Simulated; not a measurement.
**Band-structure calculation, with input and output: Bi**

System: Bi (P-3m1, 4 atoms in the cell).
Method: DFT PBE, scalar-relativistic, plane waves, PAW, no spin polarisation.

The structure was made by a generator, so it may or may not be a known phase. Figures and captions count atoms from 1; the log counts them from 0 in places.

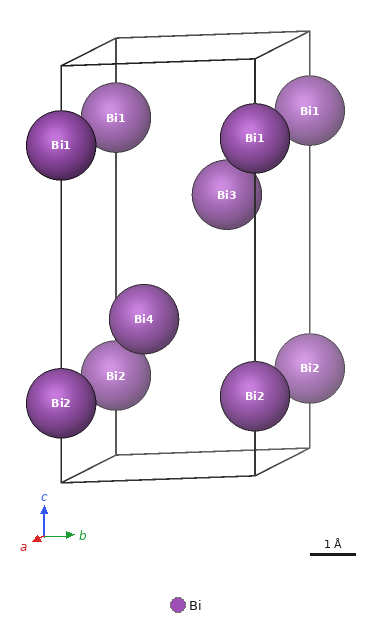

**Figure 1.** The structure (spheres-only view of the cell of the calculation, seen slightly off an axis; atoms are numbered from 1 in the order of the input).

Input:
```yaml
crystal:
  lattice:
    - [4.5061988084, 0.0, 0.0]
    - [-2.2530994042, 3.9024826426, 0.0]
    - [0.0, 0.0, 9.5016786546]
  atoms:
    - { symbol: Bi, position: [0.0, 0.0, 0.8092172887] }
    - { symbol: Bi, position: [0.0, 0.0, 0.1907827113] }
    - { symbol: Bi, position: [0.3333333333, 0.6666666667, 0.6352661918] }
    - { symbol: Bi, position: [0.6666666667, 0.3333333333, 0.3647338082] }
basis:
  ecutwfc: 420
kpoints:
  mp_grid: { grid: [12, 12, 6] }
  band_path:
    path:
      - [[0.0, 0.0, 0.0], [0.5, 0.0, 0.0], [0.33333333, 0.33333333, 0.0], [0.0, 0.0, 0.0], [0.0, 0.0, 0.5], [0.5, 0.0, 0.5], [0.33333333, 0.33333333, 0.5], [0.0, 0.0, 0.5]]
      - [[0.5, 0.0, 0.5], [0.5, 0.0, 0.0]]
      - [[0.33333333, 0.33333333, 0.5], [0.33333333, 0.33333333, 0.0]]
    npoints: 14
hamiltonian:
  xc: pbe
scf:
  occupations: { method: gaussian, width: 0.1 }
  n_extra_bands: 10
output:
  forces: true
  stress: true
  eigenvalues: true
  populations: true
  dos: { projected: true, de: 0.02, nscf_kmesh: { grid: [15, 15, 8] } }
  bader: true
  write_density: true
  write_potential: true
  elf: true
  volumetric_format: npy
```

Launched with:
```bash
dft run input.yaml --threads 1 --pin off --max-ram 2560MiB --backend cpu --events-out ev --progress --plain --runs-dir out
```

Output:
```
scf.n_extra_bands = 10 over 30 filled bands (N_el = 60.0): the run solves 40 bands
Engine: dft, aarch64-unknown-linux-gnu
Pseudopotentials: kind: paw
Pseudopotential: Bi, paw, valence charge 15, recommended cutoff 420 eV (normal), Bi.paw
Functional definition: PBE
  parameter kappa = 0.804
  parameter beta = 0.06672455060314922
  exchange = pbe_x(kappa = kappa, mu = beta*pi^2/3)
  correlation = pbe_c(beta = beta)
Crystal: 4 atoms, lattice volume = 167.090 Å³
Basis set: ecut = 420 eV, 3289 PW (Γ), exchange–correlation on 64×64×128 points (8 copies of the dense FFT grid, shifted against one another)
Bands: 40, of which v1, the nominal top of the filled ones, is band 30 counted from 1 (29 counted from 0)
Symmetry: 12 space group operations
Space group: P-3m1 (ITA 164), of the structure as read, at distance tolerance 5.5e-5 Å
k-points: 100 of 864
Non-local potential: Bi, projectors of the file, l = 0: 2, l = 1: 2, l = 2: 2, l = 3: 2
PAW form: soft (Blöchl's): semilocal exchange-correlation on the pseudo side does not see the compensation charge
PAW one-centre angular grid: Bi, 590 points (default); XC on 64 Gauss nodes
Initial density: superposition of atomic densities (neutral atoms: chi_scale 0, normalization atom), corrected by the library's trained network
Initial wavefunctions: pseudopotential atomic-orbital guess
Functional: x = pbe(κ = 0.804, μ = 0.2195149727645171), c = pbe(β = 0.06672455060314922)
SCF iter   1: F=—  HF=-49586.016195 eV  |F-HF|=—  |Δ(HF+E_count)|=         —  Δρ=1.29e-3  dr2=1.17e-2  ethr=1.77e-3  ⟨swp⟩=10.5  Hψ=21508  notcnv=0  defer=29
preconditioner: auto → LDOS  [metal: Δε(μ)=0.033 eV  Ē_g=20.754 eV  σ=0.100 eV  W_gap=0.19  n_scr=36 (ndim 8)  ℏωp=22.3 eV  f_vac=0.086  D(μ)=0.86/eV (n_scr^D=2)  β→1.0]
SCF iter   2: F=—  HF=-49586.019340 eV  |F-HF|=—  |Δ(HF+E_count)|=   3.15e-3  Δρ=1.53e-3  dr2=2.84e-2  ethr=1.95e-5  ⟨swp⟩=2.0  Hψ=7814  notcnv=0  defer=36
SCF iter   3: F=—  HF=-49586.015812 eV  |F-HF|=—  |Δ(HF+E_count)|=   3.53e-3  Δρ=4.69e-4  dr2=3.41e-3  ethr=1.95e-5  ⟨swp⟩=2.0  Hψ=6667  notcnv=0  defer=36
SCF iter   4: F=—  HF=-49586.015423 eV  |F-HF|=—  |Δ(HF+E_count)|=   3.89e-4  Δρ=1.93e-4  dr2=1.04e-4  ethr=5.69e-6  ⟨swp⟩=1.9  Hψ=3931  notcnv=0  defer=36
SCF iter   5: F=—  HF=-49586.015392 eV  |F-HF|=—  |Δ(HF+E_count)|=   3.08e-5  Δρ=2.65e-5  dr2=1.47e-6  ethr=1.73e-7  ⟨swp⟩=2.0  Hψ=6649  notcnv=0  defer=36
SCF iter   6: F=—  HF=-49586.015393 eV  |F-HF|=—  |Δ(HF+E_count)|=   7.37e-7  Δρ=6.81e-6  dr2=1.09e-7  ethr=2.45e-9  ⟨swp⟩=2.0  Hψ=6692  notcnv=0  defer=36
SCF iter   7: F=-49586.015393 eV  HF=-49586.015393 eV  |F-HF|=4.24e-9  |Δ(HF+E_count)|=   8.49e-9  Δρ=1.69e-6  dr2=4.12e-9  ethr=1.67e-10  ⟨swp⟩=15.5  Hψ=30462  notcnv=0
SCF 1 converged in 7 iterations: F = -49586.015393 eV  dr2 = 4.12e-9
  greatest PAW one-centre occupation: 0.987 electrons in one spin orbital (limit 2), on the Bi atom at site 3 (counted from 0), in its partial waves of l = 2
```

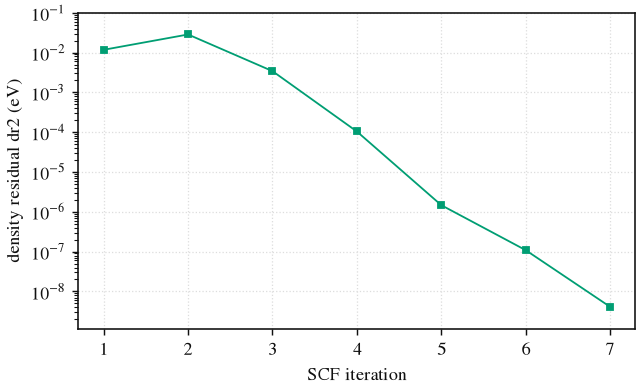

**Figure 2.** Convergence of the self-consistent field: density residual dr2 against the SCF iteration. The residual comes down, with one marked jump up, by a factor of about 2.5, at step 2.

```
NSCF: frozen V_eff on 129 k-points
NSCF: frozen V_eff on 192 k-points
SCF converged after 7 iterations
Free energy (F): -49586.015393 eV
Harris-Foulkes:  -49586.015393 eV  (|F-HF|=4.24e-9)
Internal energy: -49586.011072 eV  (E = F + TS)
E sigma→0 (E₀):  -49586.013233 eV
Entropy (-TS):   -0.004321 eV (-1.080 meV/atom)
Fermi energy:    7.752109 eV
--- Per-component energies (eV) ---
  E_band       = -560.371905
  E_kinetic    = 1207.722736
  E_local      = -7180.017613  (includes V_loc(G=0)·N_el)
  E_nonlocal   = 2237.287301
  E_hartree    = 2446.562756
  E_xc         = -603.075815
  E_vxc        = -574.208974  (∫ρ·V_xc dr)
  E_paw        = -42652.752606  (= ΣΔE_a)
  E_vpaw       = -1144.278485  (= ΣTr[D̂ρ^β])
  E_aug_tail   = -0.001755  (compensation charges beyond the density's cutoff)
  E_ewald      = -5041.736078
  E_smearing   = -0.004321  (= −TS)
  E_closure    = 0.000000  (closes the sum)
  Σ components = -49586.015393   (vs F -49586.015393, Δ=0.00e0)
--- Forces (eV/Å), atoms counted from 1 ---
  atom   1  Bi     0.00000000     0.00000000    -0.00113606
  atom   2  Bi     0.00000000    -0.00000000     0.00113606
  atom   3  Bi    -0.00000000    -0.00000000     0.00829519
  atom   4  Bi     0.00000000     0.00000000    -0.00829519
  max |Σ_I F_I| component: 1.73e-18 eV/Å
--- Stress (GPa, compression-positive) ---
       -0.005456       0.000000       0.000000
        0.000000      -0.005456       0.000000
        0.000000       0.000000      -0.027454
  P = ⅓ Tr σ = -0.0128 GPa (-0.128 kbar)
--- Band table (eV; the first three rows and the last of 100) ---
  k-point 0: bands = ["-15.2895", "-15.2895", "-15.2621", "-15.2621", "-15.1633", "-15.1633", "-15.1513", "-15.1501", "-15.1501", "-15.1443", "-15.0184", "-15.0051", "-15.0051", "-14.9981", "-14.9955", "-14.9955", "-14.9227", "-14.9227", "-14.8975", "-14.8975", "-5.0963", "-4.4965", "-1.8233", "-0.3774", "5.6261", "6.8414", "6.8414", "6.8901", "6.9554", "6.9554", "8.5589", "9.2713", "9.2713", "9.3111", "9.8147", "9.8147", "12.1826", "13.2632", "14.1175", "14.1338"]
  k-point 1: bands = ["-15.2903", "-15.2903", "-15.2611", "-15.2611", "-15.1630", "-15.1630", "-15.1561", "-15.1505", "-15.1505", "-15.1387", "-15.0213", "-15.0045", "-15.0045", "-14.9960", "-14.9958", "-14.9958", "-14.9242", "-14.9242", "-14.8962", "-14.8962", "-5.0760", "-4.5340", "-1.7401", "-0.4650", "5.7249", "6.7924", "6.7924", "6.8238", "7.0187", "7.0187", "8.5819", "9.1723", "9.1723", "9.2662", "9.9092", "9.9092", "12.3167", "13.0905", "14.1395", "14.1395"]
  k-point 2: bands = ["-15.2919", "-15.2919", "-15.2591", "-15.2591", "-15.1623", "-15.1623", "-15.1608", "-15.1515", "-15.1515", "-15.1321", "-15.0263", "-15.0031", "-15.0031", "-14.9967", "-14.9967", "-14.9929", "-14.9269", "-14.9269", "-14.8941", "-14.8941", "-5.0259", "-4.6166", "-1.5331", "-0.6812", "5.9767", "6.6358", "6.7391", "6.7391", "7.1023", "7.1023", "8.6334", "9.0226", "9.0226", "9.1765", "10.0483", "10.0483", "12.5393", "12.9820", "14.0154", "14.1712"]
  k-point 99: bands = ["-15.2635", "-15.2635", "-15.1516", "-15.1281", "-15.1281", "-15.1268", "-15.1161", "-15.1161", "-15.1109", "-15.0882", "-15.0882", "-15.0878", "-15.0357", "-15.0357", "-15.0294", "-15.0250", "-15.0250", "-15.0100", "-14.9210", "-14.9210", "-3.0254", "-2.9035", "-2.9035", "-2.6708", "3.9277", "3.9277", "5.1674", "5.2241", "5.7337", "5.7337", "8.4146", "8.4146", "10.9139", "10.9350", "11.7498", "11.7498", "13.7852", "13.8047", "13.8047", "14.2840"]
--- Löwdin populations: 4 sites ---
  site symbol       q [e]
     0     Bi     14.9796
     1     Bi     14.9796
     2     Bi     14.9658
     3     Bi     14.9658
  spilling = 0.001821 (of n_electrons = 60.000000)
--- Bader charges: 4 sites ---
  site symbol  charge [e]  shift [e]
     0     Bi     -0.0002     0.0000
     1     Bi     -0.0002     0.0000
     2     Bi      0.0002     0.0000
     3     Bi      0.0002     0.0000
  estimated error of the sums over rays = 1.1e-4 e
```

File bader_charges.tsv:
```
# site	symbol	x_ang	y_ang	z_ang	partial_charge_e	electrons	volume_ang3	relative_density_drop	shared_charge_e	partial_wave_shift_e
# quadrature_error_electrons = 1.1e-4
0	Bi	0.0000	0.0000	7.6889	-0.00017	83.00017	45.91	-	-0.00017	0.00000
1	Bi	0.0000	0.0000	1.8128	-0.00018	83.00018	45.91	-	-0.00018	0.00000
2	Bi	0.0000	2.6017	6.0361	0.00017	82.99983	37.45	-	0.00017	0.00000
3	Bi	2.2531	1.3008	3.4656	0.00018	82.99982	37.45	-	0.00018	0.00000
```

File populations.tsv:
```
# site	symbol	l	j	q
# orbitals = lowdin
# n_electrons = 60.000000
# spilling = 0.001821
0	Bi	0_6S	-	1.904555
0	Bi	1_6P	-	3.078030
0	Bi	2_5D	-	9.997002
1	Bi	0_6S	-	1.904555
1	Bi	1_6P	-	3.078030
1	Bi	2_5D	-	9.997002
2	Bi	0_6S	-	1.893565
2	Bi	1_6P	-	3.075303
2	Bi	2_5D	-	9.996919
3	Bi	0_6S	-	1.893565
3	Bi	1_6P	-	3.075303
3	Bi	2_5D	-	9.996919
```

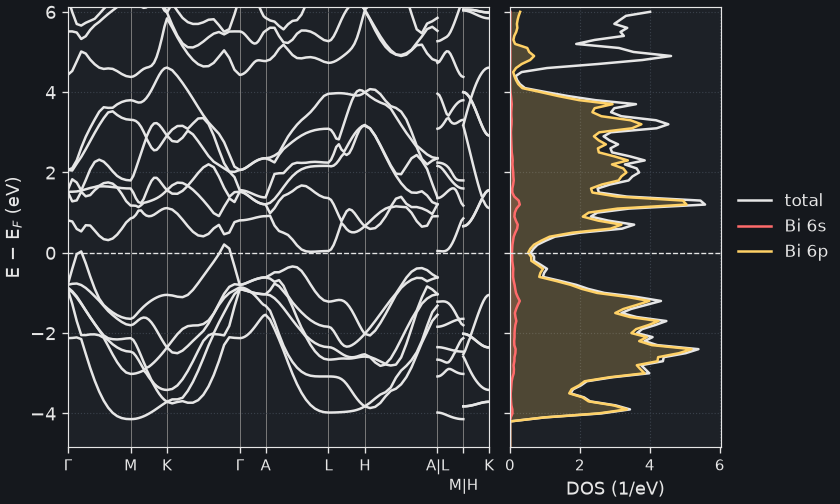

**Figure 3.** Band structure along Γ–M–K–Γ–A–L–H–A|L–M|H–K and density of states (projected on Löwdin-orthogonalised atomic shells), with energies from the Fermi level. Bands cross the Fermi level: a metal at this level of theory.

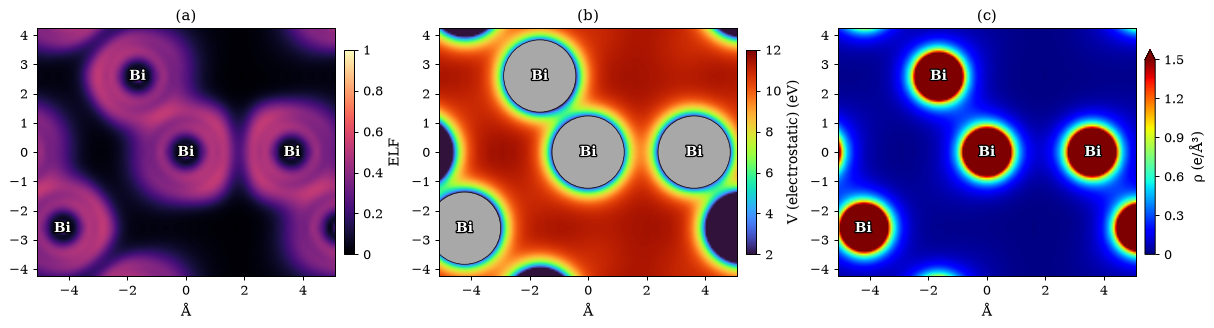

**Figure 4.** (a) electron localisation function; (b) electrostatic potential (local pseudopotential plus Hartree) felt by an electron; (c) valence pseudo-density on the (110) plane of the conventional cell. Grey discs, where drawn, cover atomic cores. The plane passes through Bi nuclei. Bi–Bi (3.08 Å): ρ at the midpoint is about 0.29 e/Å³; the ELF is about 0.55 at the midpoint (metallic bonding. Away from the nuclei the density in this plane falls to 0.006 e/Å³ at its lowest. The strong features right at Bi lie inside the PAW spheres (semicore, d or f shells) and say nothing about bonding. Outside the cores the potential energy rises away from the atoms and is highest about 2.9 Å from the nearest atoms; outside the discs it spans about 9 eV, and its zero is arbitrary. Core electrons are frozen (PAW), so the fields are smoothed inside the atomic spheres.

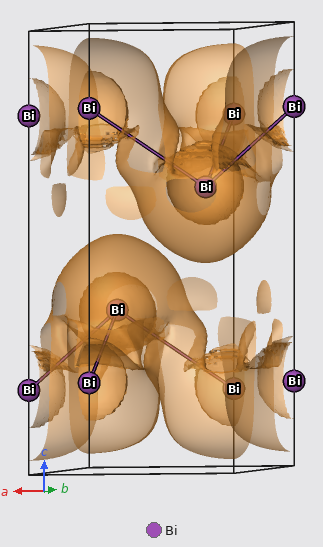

**Figure 5.** Isosurface of the ELF at 0.4 (orange), seen at an oblique angle. Core shells and regions of very low density are left out. Sticks mark near contacts. The outline is the cell set on symmetry axes. Profiles from the grid: Bi–Bi (3.08 Å): the ELF is about 0.55 at the midpoint, which marks metallic bonding.

Summary:

| quantity | value |
| --- | --- |
| outcome | converged |
| space group (tolerance 0.01 Å) | P-3m1 (164) |
| electrons treated | 60 |
| free energy | −49586.0154 eV |
| Fermi energy | 7.752 eV |
| gap on the k-point mesh | none (metallic) |
| pressure | −0.01 GPa |
| largest force (length of the vector) | 0.008 eV/Å |
| hardware | 1 thread of Arm Neoverse V1, 24 GiB of memory available, shared host |
| wall time | 2.4 min |
| peak memory | 0.96 GiB |

Remarks:

Spin–orbit coupling is left out, which matters for Bi.
